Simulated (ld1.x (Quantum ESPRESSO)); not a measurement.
# Pseudopotential generation for niobium: PAW, LDA (PW92), part 2 of 2

Do these settings give a usable potential? It is generated, then checked for transferability, scattering, ghosts and hardness.

ld1.x (Quantum ESPRESSO) 7.5; LDA (PW92), scalar-relativistic. Earlier steps stand in the parts before.

### Step 3. Testing the new file in other configurations

File Nb.test.in:

```
 &input
   title='Nb', zed=41., rel=1, dft='PW', iswitch=2,
   config='[Kr] 4d4 5s1 5p0'
 /
 &test
   file_pseudo='Nb.UPF', nconf=10,
   configts(1)='4s2 4p6 4d4 5s1 5p0',
   configts(2)='4s2 4p6 4d4 5s0 5p0',
   configts(3)='4s2 4p6 4d3 5s0 5p0',
   configts(4)='4s2 4p6 4d2 5s0 5p0',
   configts(5)='4s1 4p6 4d4 5s1 5p0',
   configts(6)='4s2 4p6 4d4 5s0 5p1',
   configts(7)='4s2 4p6 4d4 5s0.5 5p0',
   configts(8)='4s2 4p6 4d3 5s1 5p0',
   configts(9)='4s2 4p6 4d4 5s1 5p0', lsdts(9)=1,
   configts(10)='4s2 4p6 4d4 5s0 5p0', lsdts(10)=1
 /
```

The run is started by

```
$ ld1.x < Nb.test.in > Nb.test.out
```

Nb.test.out, the pseudopotential blocks:

```text
     ---------------------- Testing the pseudopotential ----------------------

     Nb
     scalar relativistic calculation

     atomic number is 41.00   valence charge is 13.00
     dft =SLA  PW   NOGX NOGC   lsd =0 sic =0 latt =0  beta=0.20 tr2=1.0E-14
     mesh =1227 r(mesh) = 100.62774 xmin = -7.00 dx = 0.01250

     n l     nl             e AE (Ry)        e PS (Ry)    De AE-PS (Ry)
     1 0     4S   1( 2.00)       -4.29700       -4.29698       -0.00002
     2 1     4P   1( 6.00)       -2.54390       -2.54388       -0.00001
     3 2     4D   1( 4.00)       -0.23575       -0.23575       -0.00000
     2 0     5S   1( 1.00)       -0.30832       -0.30832       -0.00000
     3 1     5P   1( 0.00)       -0.08972       -0.08972       -0.00000

     eps = 6.3E-15  iter =  6

     Etot =   -7631.091569 Ry,   -3815.545785 Ha, -103826.290084 eV
     Etotps =  -325.266598 Ry,    -162.633299 Ha,   -4425.477513 eV

     Ekin =     164.621588 Ry,      82.310794 Ha,    2239.790807 eV
     Encl =    -353.633317 Ry,    -176.816659 Ha,   -4811.426395 eV
     Ehrt =      92.844629 Ry,      46.422314 Ha,    1263.215525 eV
     Ecxc =    -229.099497 Ry,    -114.549749 Ha,   -3117.057451 eV
     (Ecc =     -53.826672 Ry,     -26.913336 Ha,    -732.349174 eV)

     ---------------------- End of pseudopotential test ----------------------

     ---------------------- Testing the pseudopotential ----------------------

     Nb
     [...]
     n l     nl             e AE (Ry)        e PS (Ry)    De AE-PS (Ry)
     1 0     4S   1( 2.00)       -4.77463       -4.77454       -0.00009
     2 1     4P   1( 6.00)       -3.02356       -3.02351       -0.00005
     3 2     4D   1( 4.00)       -0.70169       -0.70169        0.00000
     2 0     5S   1( 0.00)       -0.71483       -0.71483        0.00000
     3 1     5P   1( 0.00)       -0.43445       -0.43455        0.00010

     eps = 8.8E-15  iter = 13

     Etot =   -7630.583798 Ry,   -3815.291899 Ha, -103819.381499 eV
     Etotps =  -324.758725 Ry,    -162.379363 Ha,   -4418.567558 eV
     dEtot_ae =       0.507772 Ry
     dEtot_ps =       0.507872 Ry,   Delta E=      -0.000101 Ry

     [...]
     ---------------------- End of pseudopotential test ----------------------

     ---------------------- Testing the pseudopotential ----------------------

     Nb
     [...]
     n l     nl             e AE (Ry)        e PS (Ry)    De AE-PS (Ry)
     1 0     4S   1( 2.00)       -5.58719       -5.58714       -0.00004
     2 1     4P   1( 6.00)       -3.82330       -3.82324       -0.00006
     3 2     4D   1( 3.00)       -1.42025       -1.42018       -0.00007
     2 0     5S   1( 0.00)       -1.26362       -1.26358       -0.00004
     3 1     5P   1( 0.00)       -0.90638       -0.91130        0.00492

     eps = 8.3E-15  iter = 16

     Etot =   -7629.534689 Ry,   -3814.767344 Ha, -103805.107646 eV
     Etotps =  -323.709674 Ry,    -161.854837 Ha,   -4404.294480 eV
     dEtot_ae =       1.556880 Ry
     dEtot_ps =       1.556924 Ry,   Delta E=      -0.000044 Ry

     [...]
     ---------------------- End of pseudopotential test ----------------------

     ---------------------- Testing the pseudopotential ----------------------

     Nb
     [...]
     n l     nl             e AE (Ry)        e PS (Ry)    De AE-PS (Ry)
     1 0     4S   1( 2.00)       -6.54342       -6.54363        0.00021
     2 1     4P   1( 6.00)       -4.75906       -4.75906       -0.00000
     3 2     4D   1( 2.00)       -2.26320       -2.26307       -0.00012
     2 0     5S   1( 0.00)       -1.89119       -1.89095       -0.00024
     3 1     5P   1( 0.00)       -1.46184       -1.50313        0.04130  !

     eps = 8.6E-15  iter = 11

     Etot =   -7627.702050 Ry,   -3813.851025 Ha, -103780.173321 eV
     Etotps =  -321.877100 Ry,    -160.938550 Ha,   -4379.361051 eV
     dEtot_ae =       3.389520 Ry
     dEtot_ps =       3.389497 Ry,   Delta E=       0.000022 Ry

     [...]
     ---------------------- End of pseudopotential test ----------------------

     ---------------------- Testing the pseudopotential ----------------------

     Nb
     [...]
     n l     nl             e AE (Ry)        e PS (Ry)    De AE-PS (Ry)
     1 0     4S   1( 1.00)       -5.16978       -5.17251        0.00273
     2 1     4P   1( 6.00)       -3.38396       -3.38557        0.00162
     3 2     4D   1( 4.00)       -0.94053       -0.94072        0.00020
     2 0     5S   1( 1.00)       -0.81328       -0.81325       -0.00003
     3 1     5P   1( 0.00)       -0.50235       -0.50966        0.00731  !

     eps = 8.1E-15  iter = 18

     Etot =   -7626.378558 Ry,   -3813.189279 Ha, -103762.166304 eV
     Etotps =  -320.551157 Ry,    -160.275578 Ha,   -4361.320668 eV
     dEtot_ae =       4.713011 Ry
     dEtot_ps =       4.715441 Ry,   Delta E=      -0.002430 Ry

     [...]
     ---------------------- End of pseudopotential test ----------------------

     ---------------------- Testing the pseudopotential ----------------------

     Nb
     [...]
     n l     nl             e AE (Ry)        e PS (Ry)    De AE-PS (Ry)
     1 0     4S   1( 2.00)       -4.38841       -4.38746       -0.00095
     2 1     4P   1( 6.00)       -2.63581       -2.63490       -0.00091
     3 2     4D   1( 4.00)       -0.31909       -0.31872       -0.00036
     2 0     5S   1( 0.00)       -0.36895       -0.36875       -0.00021
     3 1     5P   1( 1.00)       -0.13876       -0.13883        0.00007

     eps = 8.4E-15  iter = 12

     Etot =   -7630.867760 Ry,   -3815.433880 Ha, -103823.245010 eV
     Etotps =  -325.042855 Ry,    -162.521428 Ha,   -4422.433340 eV
     dEtot_ae =       0.223809 Ry
     dEtot_ps =       0.223743 Ry,   Delta E=       0.000066 Ry

     [...]
     ---------------------- End of pseudopotential test ----------------------

     ---------------------- Testing the pseudopotential ----------------------

     Nb
     [...]
     n l     nl             e AE (Ry)        e PS (Ry)    De AE-PS (Ry)
     1 0     4S   1( 2.00)       -4.52413       -4.52408       -0.00005
     2 1     4P   1( 6.00)       -2.77218       -2.77216       -0.00003
     3 2     4D   1( 4.00)       -0.45889       -0.45889       -0.00000
     2 0     5S   1( 0.50)       -0.50600       -0.50600        0.00000
     3 1     5P   1( 0.00)       -0.25592       -0.25593        0.00001

     eps = 4.1E-15  iter = 10

     Etot =   -7630.888630 Ry,   -3815.444315 Ha, -103823.528961 eV
     Etotps =  -325.063615 Ry,    -162.531808 Ha,   -4422.715797 eV
     dEtot_ae =       0.202939 Ry
     dEtot_ps =       0.202982 Ry,   Delta E=      -0.000044 Ry

     [...]
     ---------------------- End of pseudopotential test ----------------------

     ---------------------- Testing the pseudopotential ----------------------

     Nb
     [...]
     n l     nl             e AE (Ry)        e PS (Ry)    De AE-PS (Ry)
     1 0     4S   1( 2.00)       -4.99087       -4.99092        0.00005
     2 1     4P   1( 6.00)       -3.22850       -3.22853        0.00003
     3 2     4D   1( 3.00)       -0.85302       -0.85299       -0.00003
     2 0     5S   1( 1.00)       -0.79303       -0.79302       -0.00001
     3 1     5P   1( 0.00)       -0.49243       -0.49362        0.00120

     eps = 8.2E-15  iter = 15

     Etot =   -7630.561826 Ry,   -3815.280913 Ha, -103819.082561 eV
     Etotps =  -324.736935 Ry,    -162.368468 Ha,   -4418.271086 eV
     dEtot_ae =       0.529743 Ry
     dEtot_ps =       0.529663 Ry,   Delta E=       0.000080 Ry

     [...]
     ---------------------- End of pseudopotential test ----------------------

     ---------------------- Testing the pseudopotential ----------------------

     Nb
     [...]
     n l     nl             e AE (Ry)        e PS (Ry)    De AE-PS (Ry)
     1 0     4S   1( 1.00)       -4.32156       -4.32141       -0.00015
     2 1     4P   1( 3.00)       -2.57588       -2.57575       -0.00013
     3 2     4D   1( 4.00)       -0.28007       -0.28005       -0.00002
     2 0     5S   1( 1.00)       -0.34314       -0.34318        0.00004
     3 1     5P   1( 0.00)       -0.10784       -0.10783       -0.00000
     1 0     4S   2( 1.00)       -4.18834       -4.18850        0.00016
     2 1     4P   2( 3.00)       -2.42658       -2.42680        0.00022
     3 2     4D   2( 0.00)       -0.10725       -0.10740        0.00015
     2 0     5S   2( 0.00)       -0.20441       -0.20442        0.00000
     3 1     5P   2( 0.00)       -0.03045       -0.03045       -0.00001

     eps = 2.7E-15  iter = 15

     Etot =   -7631.291379 Ry,   -3815.645689 Ha, -103829.008629 eV
     Etotps =  -325.466263 Ry,    -162.733132 Ha,   -4428.194097 eV
     dEtot_ae =      -0.199809 Ry
     dEtot_ps =      -0.199665 Ry,   Delta E=      -0.000144 Ry

     [...]
     ---------------------- End of pseudopotential test ----------------------

     ---------------------- Testing the pseudopotential ----------------------

     Nb
     [...]
     n l     nl             e AE (Ry)        e PS (Ry)    De AE-PS (Ry)
     1 0     4S   1( 1.00)       -4.81352       -4.81329       -0.00023
     2 1     4P   1( 3.00)       -3.06970       -3.06953       -0.00017
     3 2     4D   1( 4.00)       -0.75537       -0.75535       -0.00002
     2 0     5S   1( 0.00)       -0.75062       -0.75069        0.00007
     3 1     5P   1( 0.00)       -0.45597       -0.45604        0.00007
     1 0     4S   2( 1.00)       -4.67534       -4.67537        0.00003
     2 1     4P   2( 3.00)       -2.91617       -2.91633        0.00016
     3 2     4D   2( 0.00)       -0.58853       -0.58872        0.00020
     2 0     5S   2( 0.00)       -0.63174       -0.63177        0.00003
     3 1     5P   2( 0.00)       -0.37753       -0.37760        0.00007

     eps = 6.5E-16  iter = 15

     Etot =   -7630.747320 Ry,   -3815.373660 Ha, -103821.606336 eV
     Etotps =  -324.922047 Ry,    -162.461023 Ha,   -4420.789657 eV
     dEtot_ae =       0.344249 Ry
     dEtot_ps =       0.344551 Ry,   Delta E=      -0.000302 Ry

     [...]
     ---------------------- End of pseudopotential test ----------------------
```

The tests as a table, with energies relative to 4s2 4p6 4d4 5s1 5p0. Spin-polarised rows fill open shells by Hund's rule and count from the unpolarised reference.

| valence configuration | charge | ΔE all-electron (eV) | error AE − PS (meV) |
| --- | --- | --- | --- |
| 4s2 4p6 4d4 5s0 5p0 | +1 | 6.909 | -1.4 |
| 4s2 4p6 4d3 5s0 5p0 | +2 | 21.182 | -0.6 |
| 4s2 4p6 4d2 5s0 5p0 | +3 | 46.117 | +0.3 |
| 4s1 4p6 4d4 5s1 5p0 | +1 | 64.124 | -33 |
| 4s2 4p6 4d4 5s0 5p1 | 0 | 3.045 | +0.9 |
| 4s2 4p6 4d4 5s0.5 5p0 | +0.5 | 2.761 | -0.6 |
| 4s2 4p6 4d3 5s1 5p0 | +1 | 7.208 | +1.1 |
| 4s2 4p6 4d4 5s1 5p0 (spin-polarised) | 0 | -2.719 | -2.0 |
| 4s2 4p6 4d4 5s0 5p0 (spin-polarised) | +1 | 4.684 | -4.1 |

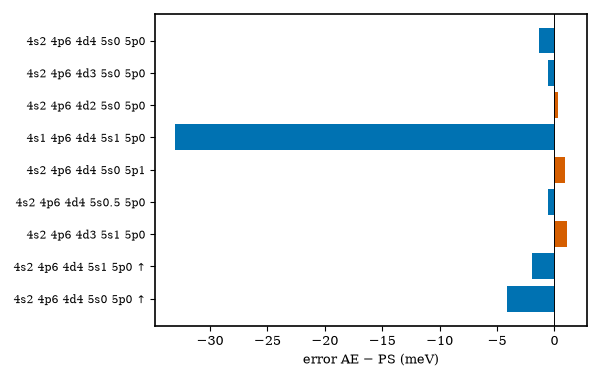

Error of the potential in each test configuration; ↑ marks spin-polarised tests.

### Step 4. Logarithmic derivatives

Taken from the files of the generation run. The phase is arctan(r·u′/u) with u = r·R, unwrapped, with energies in Ry. A pole is an energy at which the radial function vanishes at the test radius. The pseudo phase is shifted by a multiple of π to meet the all-electron one at the reference energy. Levels narrower than the energy grid can be missing from the poles. Left out: p, where the overlap operator is not positive , so their phases aren't trusted. The last column is the largest difference on the grid between −1 and +1 Ry.

```tsv
channel	radius (bohr)	reference (Ry)	poles AE	poles PS	window around the reference with phases within 0.05 rad (Ry)	largest difference near zero (rad)
s	2.29	-0.31	-4.12	-4.12	the whole range	0.003
d	2.29	-0.24	0.87	0.87	below 3.6	0.000
```

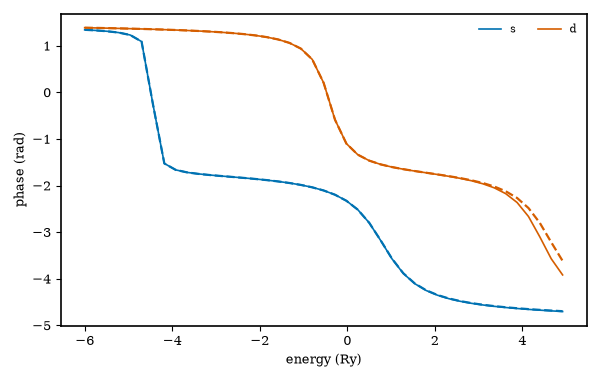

All-electron (solid) and pseudo (dashed) phases against energy.

### Step 5. Cutoff and ghost test in a Bessel basis

A separate test, outside the generator: the pseudo-atom's Hamiltonian at the reference potential is diagonalised in spherical Bessel functions j_l(qr) that vanish at 20 bohr, with q² up to the cutoff.

No cutoffs are read. The overlap operator is not positive in p (lowest eigenvalue -0.958), so the test is not defined there. The ghost test is not conclusive.

### Step 6. Outcome

The summary covers parts 1 to 2.

| quantity | value |
| --- | --- |
| cutoffs | not determined |
| bound ghosts | not determined |
| largest test error (AE − PS), unpolarised tests | -33 meV, for 4s1 4p6 4d4 5s1 5p0 |
| largest phase difference near zero energy, channels read | 0.003 rad |
| lowest eigenvalue of the overlap (Bessel basis) | -0.958 (p) |

**Reading.** The overlap operator is not positive definite in p, so a plane-wave run would break down once the basis is large enough. The worst unpolarised test, 4s1 4p6 4d4 5s1 5p0, is off by 33 meV on 64.1 eV; by total energies transferability rates as fair. That test lies far up in energy; among those under 40 eV, nearer to bonding, the largest error is 1.4 meV. No cutoffs are read. Ghosts could not be judged. Near zero energy the phases of the channels with partial waves that could be evaluated agree within 0.003 rad. These are tests on the free atom; a crystal test is still owed.

Run time: the calculation behind this needed 3.3 s on one thread of Arm Neoverse N1. The machine was shared, so the time is rough.
